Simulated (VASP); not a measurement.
# MnSi: structure and properties in VASP, part 6 of 11

What structure and properties does optB86b-vdW + U give MnSi, and how near are they to the measured ones? The start is a cell from a database of measured crystal structures.

VASP 6.6.1; optB86b-vdW, DFT+U (Mn d 4 eV), spin-polarised from a ferromagnetic start; plane waves and PAW (Mn_pv, Si).

Still holding for the runs below: The magnetic state follows from one typed start and may not be the lowest. A U on the itinerant d states of such a compound is hard to justify; it moves the bands at the Fermi level and favours large moments.

So far, moment of the cell, from the last line of the log (μB): step 2 (full relaxation (optB86b-vdW + U)) 13.6; step 3 (second relaxation) 13.6.

The database entry behind the starting cell differs from later determinations by our own check (0.1 to 0.3 % short, probably kX units), so it need not match the best structure at ambient conditions.

### 6. Density of states (optB86b-vdW + U)

Here the states are counted by energy and projected on the atoms. The mesh is finer than in the run before.

INCAR reads:

```
SYSTEM = MnSi
PREC = Accurate
ENCUT = 400
EDIFF = 1E-06
NELM = 100
ISMEAR = -5
SIGMA = 0.05
LREAL = .FALSE.
ALGO = Normal
GGA = MK
AGGAC = 0
LUSE_VDW = .TRUE.
PARAM1 = 0.1234
PARAM2 = 1
LASPH = .TRUE.
NBANDS = 67
ISPIN = 2
MAGMOM = 3.754 3.754 3.754 3.754 -0.182 -0.182 -0.182 -0.182
LDAU = .TRUE.
LDAUTYPE = 2
LDAUL = 2 -1
LDAUU = 4 0
LDAUJ = 0 0
LDAUPRINT = 1
LMAXMIX = 4
LORBIT = 11
LWAVE = .FALSE.
LCHARG = .FALSE.
KPAR = 4
NEDOS = 2001
```

POSCAR reads:

```
MnSi
1.0
    4.8891175910      0.0000000000      0.0000000000
    0.0000000000      4.8891175910      0.0000000000
    0.0000000000      0.0000000000      4.8891175910
Mn Si
4 4
Direct
    0.1443646528      0.1443646528      0.1443646528
    0.3556353472      0.8556353472      0.6443646528
    0.6443646528      0.3556353472      0.8556353472
    0.8556353472      0.6443646528      0.3556353472
    0.8441778057      0.8441778057      0.8441778057
    0.6558221943      0.1558221943      0.3441778057
    0.3441778057      0.6558221943      0.1558221943
    0.1558221943      0.3441778057      0.6558221943
```

KPOINTS reads:

```
Automatic mesh
0
Gamma
7 7 7
0 0 0
```

PAW data sets: Mn_pv and Si (PBE family, release 64).

Started as:

```console
mpirun -np 4 vasp_std
```

What it wrote:

```text
[... set-up lines as in an earlier step ...]
 entering main loop
       N       E                     dE             d eps       ncg     rms          rms(c)
DAV:   1     0.695642881697E+03    0.69564E+03   -0.28829E+04  6576   0.953E+02
DAV:   2     0.188467197245E+02   -0.67680E+03   -0.62949E+03  6448   0.316E+02
DAV:   3    -0.309795970541E+02   -0.49826E+02   -0.47603E+02  7106   0.979E+01
DAV:   4    -0.320132257580E+02   -0.10336E+01   -0.10263E+01  7360   0.137E+01
DAV:   5    -0.320272820384E+02   -0.14056E-01   -0.14045E-01  7205   0.172E+00    0.260E+01
DAV:   6    -0.340486135882E+02   -0.20213E+01   -0.32786E+01  7109   0.485E+01    0.326E+01
DAV:   7    -0.294509616645E+02    0.45977E+01   -0.10447E+01  7156   0.266E+01    0.108E+01
DAV:   8    -0.297764222730E+02   -0.32546E+00   -0.61008E-01  7576   0.353E+00    0.658E+00
DAV:   9    -0.297179839782E+02    0.58438E-01   -0.26418E-01  7722   0.323E+00    0.482E+00
DAV:  10    -0.298175848911E+02   -0.99601E-01   -0.88109E-02  7016   0.177E+00    0.280E+00
DAV:  11    -0.298491612867E+02   -0.31576E-01   -0.27458E-02  7453   0.105E+00    0.495E-01
DAV:  12    -0.298502157577E+02   -0.10545E-02   -0.70887E-03  7104   0.333E-01    0.262E-01
DAV:  13    -0.298502384944E+02   -0.22737E-04   -0.36237E-04  7298   0.868E-02    0.108E-01
DAV:  14    -0.298502129123E+02    0.25582E-04   -0.91636E-05  7007   0.490E-02    0.633E-02
DAV:  15    -0.298501350279E+02    0.77884E-04   -0.27769E-05  7223   0.280E-02    0.306E-02
DAV:  16    -0.298501573389E+02   -0.22311E-04   -0.90394E-06  6629   0.142E-02    0.231E-02
DAV:  17    -0.298501850044E+02   -0.27665E-04   -0.15071E-06  3869   0.553E-03    0.158E-02
DAV:  18    -0.298502187867E+02   -0.33782E-04   -0.15396E-06  5149   0.540E-03    0.390E-03
DAV:  19    -0.298502288893E+02   -0.10103E-04   -0.38490E-07  3579   0.232E-03    0.206E-03
DAV:  20    -0.298502269533E+02    0.19361E-05   -0.34009E-08  3549   0.881E-04    0.153E-03
DAV:  21    -0.298502250128E+02    0.19404E-05   -0.12902E-08  3543   0.582E-04    0.307E-04
DAV:  22    -0.298502250286E+02   -0.15809E-07   -0.31289E-09  3513   0.294E-04
   1 F= -.29850225E+02 E0= -.29850225E+02  d E =0.000000E+00  mag=    13.7924
 -----------------------------------------------------------------------------
|                                                                             |
|           W    W    AA    RRRRR   N    N  II  N    N   GGGG   !!!           |
|           W    W   A  A   R    R  NN   N  II  NN   N  G    G  !!!           |
|           W    W  A    A  R    R  N N  N  II  N N  N  G       !!!           |
|           W WW W  AAAAAA  RRRRR   N  N N  II  N  N N  G  GGG   !            |
|           WW  WW  A    A  R   R   N   NN  II  N   NN  G    G                |
|           W    W  A    A  R    R  N    N  II  N    N   GGGG   !!!           |
|                                                                             |
|     Tetrahedron method does not include variations of the Fermi             |
|     occupations, so forces and stress will be inaccurate. We suggest        |
|     using a different smearing scheme ISMEAR = 1 or 2 for metals in         |
|     relaxations.                                                            |
|                                                                             |
 -----------------------------------------------------------------------------
```

It took 78 s on 4 MPI ranks of Intel Xeon 6975P-C (Granite Rapids), shared host; peak memory 2 GiB.

From OUTCAR (step 6):

```text
   k-points           NKPTS =     24   k-points in BZ     NKDIM =     24   number of bands    NBANDS=     67

   NELECT =      68.0000    total number of electrons

atom =   1  type =  1  l = 2

 onsite density matrix

spin component  1

  0.8879 -0.0092 -0.0028 -0.0092 -0.0005
 -0.0092  0.8879  0.0018 -0.0092 -0.0022
 -0.0028  0.0018  0.8777  0.0010 -0.0000
 -0.0092 -0.0092  0.0010  0.8879  0.0027
 -0.0005 -0.0022 -0.0000  0.0027  0.8777

spin component  2

  0.1175  0.0073 -0.0044  0.0073  0.0118
  0.0073  0.1175 -0.0080  0.0073 -0.0098
 -0.0044 -0.0080  0.1420  0.0125 -0.0000
  0.0073  0.0073  0.0125  0.1175 -0.0021
  0.0118 -0.0098 -0.0000 -0.0021  0.1420

 occupancies and eigenvectors

  o =  0.1039  v =  0.0000  0.0000  0.0000  0.0000  0.0000  0.6333  0.0418  0.3034 -0.6751 -0.2222      0.0000  0.0000  0.0000  0.0000  0.0000  0.0000  0.0000  0.0000  0.0000  0.0000
  o =  0.1039  v =  0.0000  0.0000  0.0000  0.0000  0.0000 -0.4139  0.7554  0.2222 -0.3415  0.3034      0.0000  0.0000  0.0000  0.0000  0.0000  0.0000  0.0000  0.0000  0.0000  0.0000
  o =  0.1321  v =  0.0000  0.0000  0.0000  0.0000  0.0000  0.5774  0.5774 -0.0000  0.5774  0.0000      0.0000  0.0000  0.0000  0.0000  0.0000  0.0000  0.0000  0.0000  0.0000  0.0000
  o =  0.1483  v =  0.0000  0.0000  0.0000  0.0000  0.0000  0.1733  0.1329 -0.9001 -0.3061  0.2201      0.0000  0.0000  0.0000  0.0000  0.0000  0.0000  0.0000  0.0000  0.0000  0.0000
  o =  0.1483  v =  0.0000  0.0000  0.0000  0.0000  0.0000 -0.2535  0.2768 -0.2201 -0.0233 -0.9001      0.0000  0.0000  0.0000  0.0000  0.0000  0.0000  0.0000  0.0000  0.0000  0.0000
  o =  0.8695  v =  0.5774  0.5774  0.0000  0.5774 -0.0000  0.0000  0.0000  0.0000  0.0000  0.0000      0.0000  0.0000  0.0000  0.0000  0.0000  0.0000  0.0000  0.0000  0.0000  0.0000
  o =  0.8770  v =  0.0187  0.1118 -0.0262 -0.1305  0.9846  0.0000  0.0000  0.0000  0.0000  0.0000      0.0000  0.0000  0.0000  0.0000  0.0000  0.0000  0.0000  0.0000  0.0000  0.0000
  o =  0.8770  v = -0.1399  0.0861 -0.9846  0.0538 -0.0262  0.0000  0.0000  0.0000  0.0000  0.0000      0.0000  0.0000  0.0000  0.0000  0.0000  0.0000  0.0000  0.0000  0.0000  0.0000
  o =  0.8977  v = -0.7690  0.5884  0.1712  0.1806 -0.0238  0.0000  0.0000  0.0000  0.0000  0.0000      0.0000  0.0000  0.0000  0.0000  0.0000  0.0000  0.0000  0.0000  0.0000  0.0000
  o =  0.8977  v = -0.2354 -0.5482  0.0238  0.7837  0.1712  0.0000  0.0000  0.0000  0.0000  0.0000      0.0000  0.0000  0.0000  0.0000  0.0000  0.0000  0.0000  0.0000  0.0000  0.0000

atom =   2  type =  1  l = 2

 onsite density matrix

spin component  1

  0.8879  0.0092 -0.0028  0.0092 -0.0005
  0.0092  0.8879 -0.0018 -0.0092  0.0022
 -0.0028 -0.0018  0.8777 -0.0010 -0.0000
  0.0092 -0.0092 -0.0010  0.8879 -0.0027
 -0.0005  0.0022 -0.0000 -0.0027  0.8777

spin component  2

  0.1175 -0.0073 -0.0044 -0.0073  0.0118
 -0.0073  0.1175  0.0080  0.0073  0.0098
 -0.0044  0.0080  0.1420 -0.0125 -0.0000
 -0.0073  0.0073 -0.0125  0.1175  0.0021
  0.0118  0.0098 -0.0000  0.0021  0.1420

 occupancies and eigenvectors

  o =  0.1039  v =  0.0000  0.0000  0.0000  0.0000  0.0000 -0.6291  0.0495 -0.3056 -0.6785  0.2191      0.0000  0.0000  0.0000  0.0000  0.0000  0.0000  0.0000  0.0000  0.0000  0.0000
  o =  0.1039  v =  0.0000  0.0000  0.0000  0.0000  0.0000  0.4203  0.7550 -0.2191 -0.3346 -0.3056      0.0000  0.0000  0.0000  0.0000  0.0000  0.0000  0.0000  0.0000  0.0000  0.0000
  o =  0.1321  v =  0.0000  0.0000  0.0000  0.0000  0.0000 -0.5774  0.5774 -0.0000  0.5774 -0.0000      0.0000  0.0000  0.0000  0.0000  0.0000  0.0000  0.0000  0.0000  0.0000  0.0000
  o =  0.1483  v =  0.0000  0.0000  0.0000  0.0000  0.0000  0.2736  0.2575  0.1030  0.0161  0.9209      0.0000  0.0000  0.0000  0.0000  0.0000  0.0000  0.0000  0.0000  0.0000  0.0000
  o =  0.1483  v =  0.0000  0.0000  0.0000  0.0000  0.0000 -0.1394  0.1672  0.9209 -0.3066 -0.1030      0.0000  0.0000  0.0000  0.0000  0.0000  0.0000  0.0000  0.0000  0.0000  0.0000
[...]
o =  0.1039  v =  0.0000  0.0000  0.0000  0.0000  0.0000 -0.4910 -0.2530  0.3537 -0.7440 -0.1276      0.0000  0.0000  0.0000  0.0000  0.0000  0.0000  0.0000  0.0000  0.0000  0.0000
  o =  0.1321  v =  0.0000  0.0000  0.0000  0.0000  0.0000 -0.5774 -0.5774 -0.0000  0.5774  0.0000      0.0000  0.0000  0.0000  0.0000  0.0000  0.0000  0.0000  0.0000  0.0000  0.0000
  o =  0.1483  v =  0.0000  0.0000  0.0000  0.0000  0.0000  0.2957 -0.0765  0.5473  0.2193 -0.7477      0.0000  0.0000  0.0000  0.0000  0.0000  0.0000  0.0000  0.0000  0.0000  0.0000
  o =  0.1483  v =  0.0000  0.0000  0.0000  0.0000  0.0000 -0.0825  0.2973  0.7477  0.2149  0.5473      0.0000  0.0000  0.0000  0.0000  0.0000  0.0000  0.0000  0.0000  0.0000  0.0000
  o =  0.8695  v =  0.5774  0.5774 -0.0000 -0.5774  0.0000  0.0000  0.0000  0.0000  0.0000  0.0000      0.0000  0.0000  0.0000  0.0000  0.0000  0.0000  0.0000  0.0000  0.0000  0.0000
  o =  0.8770  v = -0.0474 -0.0915  0.1794 -0.1388  0.9685  0.0000  0.0000  0.0000  0.0000  0.0000      0.0000  0.0000  0.0000  0.0000  0.0000  0.0000  0.0000  0.0000  0.0000  0.0000
  o =  0.8770  v =  0.1330 -0.1075 -0.9685  0.0254  0.1794  0.0000  0.0000  0.0000  0.0000  0.0000      0.0000  0.0000  0.0000  0.0000  0.0000  0.0000  0.0000  0.0000  0.0000  0.0000
  o =  0.8977  v = -0.7989  0.3197 -0.1664 -0.4792 -0.0468  0.0000  0.0000  0.0000  0.0000  0.0000      0.0000  0.0000  0.0000  0.0000  0.0000  0.0000  0.0000  0.0000  0.0000  0.0000
  o =  0.8977  v = -0.0921  0.7379 -0.0468  0.6458  0.1664  0.0000  0.0000  0.0000  0.0000  0.0000      0.0000  0.0000  0.0000  0.0000  0.0000  0.0000  0.0000  0.0000  0.0000  0.0000

 E-fermi :   8.9220

 spin component 1
 k-point     1 :       0.0000    0.0000    0.0000
  band No.  band energies     occupation
    ...
     36       5.8198      1.00000
     37       6.3799      1.00000
     38       6.3799      1.00000
     39       6.3799      1.00000
     40       9.2258      0.79025
     41       9.2258      0.35245
     42       9.2258      0.00000
     43      10.0604      0.00000
     44      10.0604      0.00000
     45      10.6513      0.00000
    ...

 k-point     2 :       0.1429    0.0000    0.0000
  band No.  band energies     occupation
    ...
     37       6.3445      1.00000
     38       6.3718      1.00000
     39       7.2100      1.00000
     40       8.4753      0.99916
     41       8.7948      0.97180
     42       9.3740     -0.01342
     43       9.3748      0.00000
     44      10.3440      0.00000
     45      10.8467      0.00000
     46      10.9288      0.00000
    ...

Total vdW correction in eV:     10.6260349

  Total        0.6769474      0.6769474      0.6769474     -0.0000000     -0.0000000     -0.0000000
  in kB        9.2805569      9.2805569      9.2805569     -0.0000000     -0.0000000     -0.0000000
  external PRESSURE =       9.2805569 kB  Pullay stress =       0.0000000 kB

 POSITION                                       TOTAL-FORCE (eV/Angst)
 -----------------------------------------------------------------------------------
      0.70582      0.70582      0.70582         0.025394      0.025394      0.025394
      1.73874      4.18330      3.15037        -0.025394     -0.025394      0.025394
      3.15037      1.73874      4.18330         0.025394     -0.025394     -0.025394
      4.18330      3.15037      1.73874        -0.025394      0.025394     -0.025394
      4.12728      4.12728      4.12728         0.016119      0.016119      0.016119
      3.20639      0.76183      1.68273        -0.016119     -0.016119      0.016119
      1.68273      3.20639      0.76183         0.016119     -0.016119     -0.016119
      0.76183      1.68273      3.20639        -0.016119      0.016119     -0.016119
 -----------------------------------------------------------------------------------
    total drift:                                0.000001      0.000000      0.000000

  FREE ENERGIE OF THE ION-ELECTRON SYSTEM (eV)
  ---------------------------------------------------
  free  energy   TOTEN  =       -29.8502250286 eV

  energy  without entropy=      -29.8502250286  energy(sigma->0) =      -29.85022503

Total vdW correction in eV:     10.6260347

 magnetization (x)
# of ion       s       p       d       tot
------------------------------------------
    1        0.006   0.001   3.775   3.783
    2        0.006   0.001   3.775   3.783
    3        0.006   0.001   3.775   3.783
    4        0.006   0.001   3.775   3.783
    5       -0.018  -0.153   0.000  -0.171
    6       -0.018  -0.153   0.000  -0.171
    7       -0.018  -0.153   0.000  -0.171
    8       -0.018  -0.153   0.000  -0.171
--------------------------------------------------
tot         -0.049  -0.608  15.100  14.444

[... 7 parts as in an earlier step ...]

[... 14 further parts left out ...]
```

With tetrahedra the forces and stress of a metal are not exact derivatives of the energy.

Numbers from this step:

| Item | Value |
| --- | --- |
| SCF cycles | 22 |
| irreducible k-points | 24 |
| free energy (TOTEN) | -29.85 eV |
| Fermi energy | 8.922 eV |
| pressure | 0.9281 GPa |
| moment of the cell, from the last line of the log | 13.79 μB |
| DOS at the Fermi level | 4.981 states/eV/cell |

The density of states has structure finer than the step of the table below, so its rows give means over 1 eV, whole bins alone (the curve runs from -12.0 to 3.03 eV). Peaks (eV: height): total up -5.1: 11.7, -4.9: 17.8, -4.1: 13.6, -3.9: 12.9; total down 0.1: 5.39, 1.6: 7.40, 2.1: 5.59, 2.9: 8.88; Mn d up -5.1: 8.48, -4.9: 14.2, -4.1: 11.2, -3.9: 11.3; Mn d down 0.1: 2.85, 1.6: 5.37, 2.1: 4.41, 2.9: 6.93; Si p up -5.1: 0.498, 1.3: 0.454, 2.4: 0.468, 2.9: 0.533.

States under -12.0 eV and over 3.0 eV are left out. Density of states against energy, zero at the Fermi level; means over each step; 7 of 12 lines; values in states/eV/cell:

```tsv
energy (eV)	total up	total down	Mn d up	Mn d down	Si p up	Si p down	Si s up
-11	0.467	0.497	0.00419	0.00151	0.00582	0.00665	0.135
-10	0.807	0.842	0.0246	0.00832	0.0161	0.0178	0.243
-9	0.759	0.567	0.0530	0.0104	0.0185	0.0143	0.232
-8	1.54	1.24	0.264	0.0447	0.0481	0.0533	0.419
-7	0.482	0.774	0.128	0.0463	0.0194	0.0244	0.102
-6	2.43	0.325	1.09	0.0137	0.231	0.0578	0.0361
-5	7.35	1.43	5.43	0.0952	0.279	0.269	0.0272
-4	8.80	1.69	7.39	0.148	0.171	0.334	0.0338
-3	2.78	1.44	1.84	0.197	0.149	0.286	0.0629
-2	1.26	2.18	0.609	0.460	0.114	0.371	0.0665
-1	1.40	2.86	0.571	0.967	0.163	0.377	0.116
0	1.61	2.84	0.472	1.45	0.235	0.251	0.170
1	1.65	2.20	0.371	1.44	0.294	0.112	0.126
2	1.70	4.73	0.293	3.66	0.330	0.0802	0.0914
```

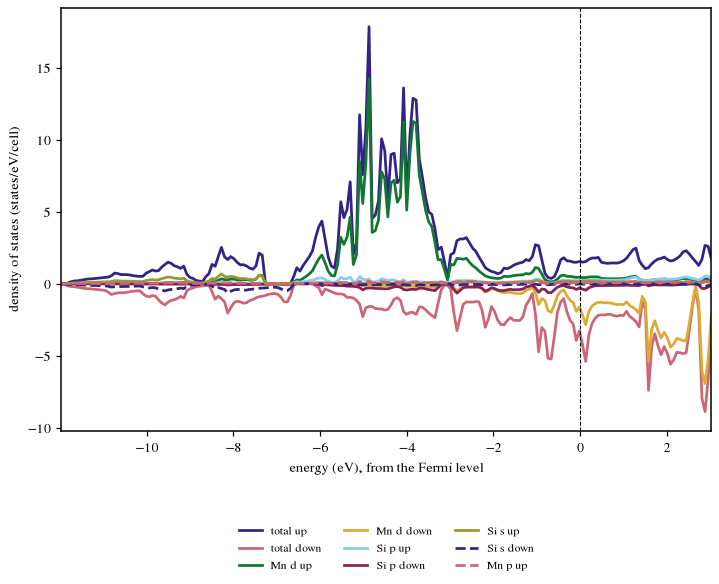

Density of states, plotted against energy. Down spins are drawn negative.

The finer mesh and the other smearing move the Fermi level by -0.03 eV from the 5×5×5 run, a small shift, which tests the Fermi level alone. Of the states within 0.3 eV of the Fermi level, the largest shares in the PAW spheres are Mn d 44 % and Si p 11 %. The rest lies in smaller channels or between the spheres.

(Part 6 of 11 ends here.)

[Lines on the potential files, build, host, timing and source positions are cut from VASP's logs without a mark.]

[Logs are printed without paths, hosts, clocks, repeated set-up lines and the standing remarks that a program may print on its own settings, such as how far it seeks lower states.]

[Hosts, paths, dates, database ids (printed as entryN), source tags and the programs' standing remarks are cut or masked in the printed files.]

[A measured line is paired with the nearest computed mode of its activity, which favours agreement.]

[In band tables of VASP the shares of atoms and orbitals are scaled to a sum of 1 inside the atoms' spheres.]
